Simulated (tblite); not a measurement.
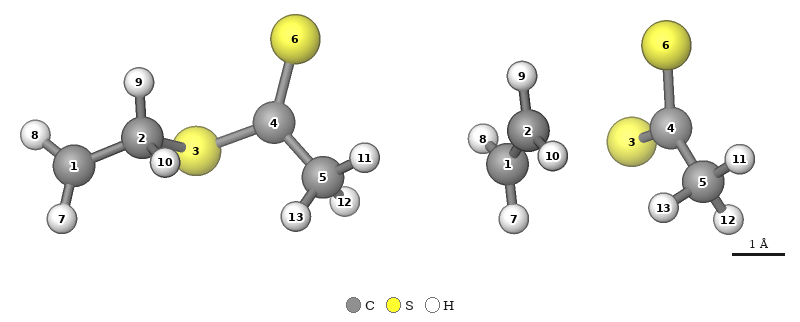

Two geometries of C4H7S2 (multiplicity 2), drawn at one scale. One is the start of a relaxation, the other its converged end. Style: ball-and-stick. Shown face on.

Theory: GFN2-xTB geometry optimisation, gas phase (tblite). 

Question: Which one is relaxed?

Answer: The right one is the relaxed one. After 129 geometry steps the energy has fallen by 0.887 eV. The largest move after the best rigid fit is that of S3, 1.48 Å. Largest moves by element: S 1.48 Å, H 1.06 Å, C 0.90 Å. Among the contacts that change: C2–S3 1.816 → 4.134 Å, C1–S3 2.684 → 3.537 Å, C1–C2 1.467 → 1.317 Å, S3–C4 1.743 → 1.666 Å. Bonds break, among them: C2–S3 (1.82 → 4.13 Å). Bond angles that change, for instance: S3–C4–S6 122.8° → 109.8°, C1–C2–H9 110.2° → 121.9°, S3–C4–C5 115.7° → 125.0°. Groups turn about C4–C5 by about 40°.

Time and hardware: the GFN2-xTB geometry optimisation behind this (13 atoms in its input) took 1.2 s of wall time on one thread of Arm Neoverse N1, with a peak memory of 0.18 GiB. The host was shared with other jobs, which can slow a run.
